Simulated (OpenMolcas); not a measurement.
**SiNH3F− (SMILES N[SiH-]F): levels of theory compared**

Wanted: a comparison of 6 runs (HF/STO-3G, HF/3-21G, PBE0/def2-SVP, TPSS/6-311G**, MP2/STO-3G, MP2/aug-cc-pVDZ) of SiNH3F−. 

Program for the calculation: OpenMolcas 26.06.

7 further runs of the same task are left out: 7 set aside as unsound or not needed.

**1. The system as given**

SiNH3F− has 6 atoms, charge -1, and is taken as a singlet. SMILES: `N[SiH-]F`. The coordinates come from a GFN2-xTB relaxation. This is one conformer, not always the lowest.

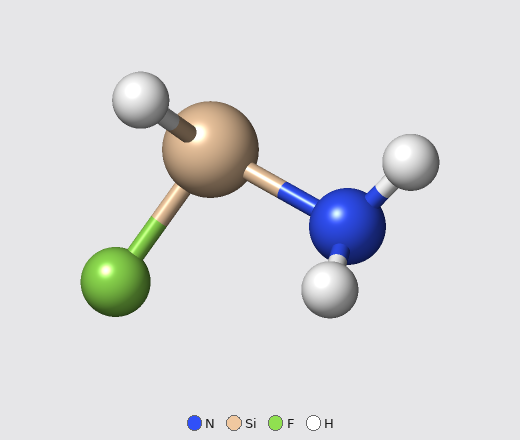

Viewed from a chosen angle; nitrogen blue, silicon light orange, fluorine green, hydrogen white.

**2. Energy and forces at HF/STO-3G (run 1)**

mol.xyz reads:

```xyz
6

N     -0.706270     0.064100    -0.656360
Si    -0.018400    -0.572650     0.864030
F      1.343770    -1.362790     0.175370
H     -1.421390     0.759670    -0.473570
H     -0.032070     0.487510    -1.296370
H      0.834370     0.624160     1.386900
```

test.input reads:

```
* FH3NSi Hartree-Fock
>>> EXPORT MOLCAS_PRINT=2

&GATEWAY
  BASLIB
  $CurrDir
  COORD
  mol.xyz
  BASIS
  STO-3G
  GROUP
  NoSym

&SEWARD

&SCF
  CHARGE
  -1
  THRESHOLDS
  1e-10 1e-07 1e-07 1e-05
  PRORBITALS
  0

&ALASKA
```

The basis set STO-3G is read from a file made from the Basis Set Exchange's data (not shown).

Launch:

```
$ export MOLCAS_MEM=1860
$ pymolcas test.input > test.log
```

The log of the run:

```text
--- Start Module: gateway ---
[...]
--- Stop Module: gateway /rc=_RC_ALL_IS_WELL_ ---
[...]
      Basis functions           22
[...]
--- Start Module: scf ---
[...]
       Convergence after  13 Iterations
[...]
::    Total SCF energy                               -438.9404778855
[...]
      Total spin, S                                     0.0000000000
[...]
      Total electronic charge=   34.000000
      Total            charge=   -1.000000
[...]
      Dipole Moment (debye):
      Origin of the operator (angstrom)=    0.2266   -0.6114    0.2801
                   X=  2.3216E-02               Y=  3.1776E-01               Z= -8.4233E-01           Total=  9.0057E-01
      Center of Charge (angstrom)
[...]
--- Stop Module: scf /rc=_RC_ALL_IS_WELL_ ---
--- Start Module: alaska ---
[...]
 *              Molecular gradients               *
 **************************************************
  Irreducible representation: a
 ------------------------------------------------------------------------------------------
                              X                       Y                       Z
 ------------------------------------------------------------------------------------------
  N1               -9.33462030488919E-03    1.46795269961688E-02    1.35199796735979E-02
  SI2              -3.04976646092321E-02    1.91612413712002E-02   -4.11454396001467E-02
  F3                2.00254284316532E-02   -1.46630395700651E-02   -3.13830735643172E-03
  H4                7.14005649034632E-03   -1.63562917761633E-02    2.40443812542246E-03
  H5               -1.26722184600236E-03   -1.45521281155780E-02    7.34184358150669E-03
  H6                1.39340218381006E-02    1.17306910944430E-02    2.10174855760399E-02
 ------------------------------------------------------------------------------------------
--- Stop Module: alaska /rc=_RC_ALL_IS_WELL_ ---
[...]
```

Run time: 1.9 s. Hardware: 1 thread of Arm Neoverse V1, shared host; peak memory 0.37 GiB.

**3. Energy and forces at HF/3-21G (run 2)**

job.inp reads:

```
* FH3NSi Hartree-Fock

&gateway
  baslib=$CurrDir
  coord
  6
  angstrom
  N       -0.706270       0.064100      -0.656360
  Si      -0.018400      -0.572650       0.864030
  F        1.343770      -1.362790       0.175370
  H       -1.421390       0.759670      -0.473570
  H       -0.032070       0.487510      -1.296370
  H        0.834370       0.624160       1.386900
  basis=3-21G
  group=NoSym

&seward

&scf
  charge=-1
  thresholds=1e-10 1e-07 1e-07 1e-05
  prorbitals=1 2

&alaska
```

The basis set 3-21G is read from a file made from the Basis Set Exchange's data (not shown).

Launch:

```
$ export MOLCAS_MEM=1860
$ pymolcas job.inp > job.log
```

The log of the run:

```text
--- Start Module: gateway ---
[...]
--- Stop Module: gateway /rc=_RC_ALL_IS_WELL_ ---
[...]
      Basis functions           37
[...]
--- Start Module: scf ---
[...]
       Convergence after  16 Iterations
[...]
::    Total SCF energy                               -442.2219696873
[...]
      Total spin, S                                     0.0000000000
[...]
      Total electronic charge=   34.000000
      Total            charge=   -1.000000
[...]
      Dipole Moment (debye):
      Origin of the operator (angstrom)=    0.2266   -0.6114    0.2801
                   X= -1.1006E-01               Y=  1.6545E+00               Z= -1.9615E+00           Total=  2.5684E+00
      Center of Charge (angstrom)
[...]
--- Stop Module: scf /rc=_RC_ALL_IS_WELL_ ---
--- Start Module: alaska ---
[...]
 *              Molecular gradients               *
 **************************************************
  Irreducible representation: a
 ------------------------------------------------------------------------------------------
                              X                       Y                       Z
 ------------------------------------------------------------------------------------------
  N1               -2.91271821254036E-03   -2.51872936374355E-02    1.86578439739105E-02
  SI2              -1.68719864703677E-02    2.65732947198519E-02   -1.81574011647481E-02
  F3                1.12530097760111E-02   -4.52312522456921E-04   -1.19364433003089E-03
  H4                5.16666489953277E-03    5.28184184781155E-03    3.89563157808503E-03
  H5                4.95056396801141E-03    5.20560465116682E-03   -1.03918429445304E-03
  H6               -1.58553396063899E-03   -1.14211350589390E-02   -2.16324576279203E-03
 ------------------------------------------------------------------------------------------
--- Stop Module: alaska /rc=_RC_ALL_IS_WELL_ ---
[...]
```

Run time: 2.1 s. Hardware: 1 thread of Arm Neoverse V1, shared host; peak memory 0.37 GiB.

**4. Energy and gradient at PBE0/def2-SVP (run 3)**

test.input reads:

```
* FH3NSi Kohn-Sham DFT

&GATEWAY
 BasLib=$CurrDir
 Coord
 6
 bohr
 N     -1.33465687     0.12113144    -1.24034064
 Si    -0.03477096    -1.08215167     1.63278006
 F      2.53935727    -2.57529987     0.33140127
 H     -2.68603782     1.43556825    -0.89491760
 H     -0.06060352     0.92126038    -2.44978426
 H      1.57673079     1.17949146     2.62086116
 Basis=def2-SVP
 Group=NoSym

&SEWARD
 GridInput
 Grid=UltraFine
 End of Grid

&SCF
 Charge=-1
 KSDFT=PBE0
 Thresholds=1e-10 1e-07 1e-07 1e-05
 PrOrbitals=1 1

&ALASKA
```

The basis set def2-SVP is read from a file made from the Basis Set Exchange's data (not shown).

Launch:

```
$ export MOLCAS_MEM=1860
$ pymolcas test.input > test.log
```

The log of the run:

```text
--- Start Module: gateway ---
[...]
--- Stop Module: gateway /rc=_RC_ALL_IS_WELL_ ---
[...]
      Basis functions           61
[...]
--- Start Module: scf ---
[...]
       Convergence after  16 Iterations
[...]
::    Total KS-DFT energy                            -445.4451263539
[...]
      Total spin, S                                     0.0000000000
[...]
      Total electronic charge=   34.000000
      Total            charge=   -1.000000
[...]
      Dipole Moment (debye):
      Origin of the operator (angstrom)=    0.2266   -0.6114    0.2801
                   X=  1.4831E-01               Y=  1.2399E+00               Z= -2.3430E+00           Total=  2.6550E+00
      Center of Charge (angstrom)
[...]
--- Stop Module: scf /rc=_RC_ALL_IS_WELL_ ---
[...]
--- Start Module: alaska ---
[...]
 *              Molecular gradients               *
 **************************************************
  Irreducible representation: a
 ------------------------------------------------------------------------------------------
                              X                       Y                       Z
 ------------------------------------------------------------------------------------------
  N1                3.91483196286124E-04   -1.25703397984200E-03    1.51892715290280E-02
  SI2              -5.41304106557572E-03    1.46419241918846E-02   -1.38232577868340E-02
  F3                5.49125363904146E-03    9.78964787794467E-05    1.30936139737603E-03
  H4                4.85402911465593E-03   -1.95889230786284E-03   -2.17862570331739E-04
  H5               -1.42242547499682E-03   -2.63292026483208E-03   -7.13644030378102E-04
  H6               -3.90129940942452E-03   -8.89097411809381E-03   -1.74386853882669E-03
 ------------------------------------------------------------------------------------------
--- Stop Module: alaska /rc=_RC_ALL_IS_WELL_ ---
[...]
```

Wall time 17 s (1 thread of Arm Neoverse V1, shared host); peak memory 0.4 GiB.

Runs 4 to 5 aren't shown in full; the table further down has their settings and results.

**5. A single-point energy at MP2/aug-cc-pVDZ (run 6)**

job.inp reads:

```
* FH3NSi MP2
>>> EXPORT MOLCAS_PRINT=2
&GATEWAY
BASLIB
$CurrDir
COORD
6
angstrom
N       -0.706270       0.064100      -0.656360
Si      -0.018400      -0.572650       0.864030
F        1.343770      -1.362790       0.175370
H       -1.421390       0.759670      -0.473570
H       -0.032070       0.487510      -1.296370
H        0.834370       0.624160       1.386900
BASIS
aug-cc-pVDZ
GROUP
NoSym
&SEWARD
&SCF
CHARGE
-1
THRESHOLDS
1e-10 1e-07 1e-07 1e-05
PRORBITALS
1 2
&MBPT2
FROZEN
7
```

The basis set aug-cc-pVDZ is read from a file made from the Basis Set Exchange's data (not shown).

Launch:

```
$ export MOLCAS_MEM=1860
$ pymolcas job.inp > job.log
```

The log of the run:

```text
--- Start Module: gateway ---
[...]
--- Stop Module: gateway /rc=_RC_ALL_IS_WELL_ ---
[...]
      Basis functions          100
[...]
--- Start Module: scf ---
[...]
       Convergence after  17 Iterations
[...]
::    Total SCF energy                               -444.6372855583
[...]
      Total spin, S                                     0.0000000000
[...]
      Total electronic charge=   34.000000
      Total            charge=   -1.000000
[...]
      Dipole Moment (debye):
      Origin of the operator (angstrom)=    0.2266   -0.6114    0.2801
                   X=  6.0485E-01               Y=  1.8766E+00               Z= -2.6309E+00           Total=  3.2877E+00
      Center of Charge (angstrom)
[...]
--- Stop Module: scf /rc=_RC_ALL_IS_WELL_ ---
[...]
--- Start Module: mbpt2 ---
[...]
WARNING!
Default frozen orbitals as non valence orbitals is overwritten by user input.
Default values:   4
[...]
       Reference weight ( Cref**2 )         =        0.86036
::    Total MBPT2 energy                             -445.1449027697
[...]
      Total MBPT2 calculations                           0.37      0.42
--- Stop Module: mbpt2 /rc=_RC_ALL_IS_WELL_ ---
[...]
```

Wall time 12 s (1 thread of Arm Neoverse V1, shared host); peak memory 0.56 GiB.

**6. All runs side by side**

| run | level | integration grid | task | energy (Eh) | HOMO energy (eV) | LUMO energy (eV) | HOMO–LUMO gap (eV) | wall time |
| --- | --- | --- | --- | --- | --- | --- | --- | --- |
| 1 | HF/STO-3G | – | gradient | -438.940478 | 3.01 | 21.11 | 18.10 | 1.9 s |
| 2 | HF/3-21G | – | gradient | -442.221970 | -1.32 | 10.51 | 11.83 | 2.1 s |
| 3 | PBE0/def2-SVP | UltraFine | gradient | -445.445126 | 1.05 | 6.51 | 5.46 | 17 s |
| 4 | TPSS/6-311G** | UltraFine | gradient | -446.035532 | 1.66 | 5.25 | 3.59 | 35 s |
| 5 | MP2/STO-3G | – | energy | -439.024184 | 3.01 | 21.11 | 18.10 | 1.8 s |
| 6 | MP2/aug-cc-pVDZ | – | energy | -445.144903 | -1.87 | 4.05 | 5.92 | 12 s |

**7. Outcome**

| quantity | value |
| --- | --- |
| run 6: total energy | -445.14490 Eh |
| run 6: HOMO energy (Hartree–Fock orbitals) | -1.87 eV |
| run 6: LUMO energy (Hartree–Fock orbitals) | 4.05 eV |
| run 6: HOMO–LUMO gap (to an unbound level, set by the basis) | 5.92 eV |
| run 6: correlation energy (7 core orbitals frozen) | -507.6 mEh |

**Reading.** Over runs 1, 2, 3, 4 the HOMO–LUMO gap runs from 3.59 eV (TPSS/6-311G**) to 18.10 eV (HF/STO-3G). The two ends differ in method and basis. The empty levels of an anion lie above zero and hang on the basis. Totals of different functionals can't be ranked against each other. In runs 1, 3, 4, 5 the HOMO lies above zero, so the outermost electron may be held by the basis alone. In runs 1, 5 the basis is minimal, so the values are rough. All runs together took 69 s, the longest 35 s.
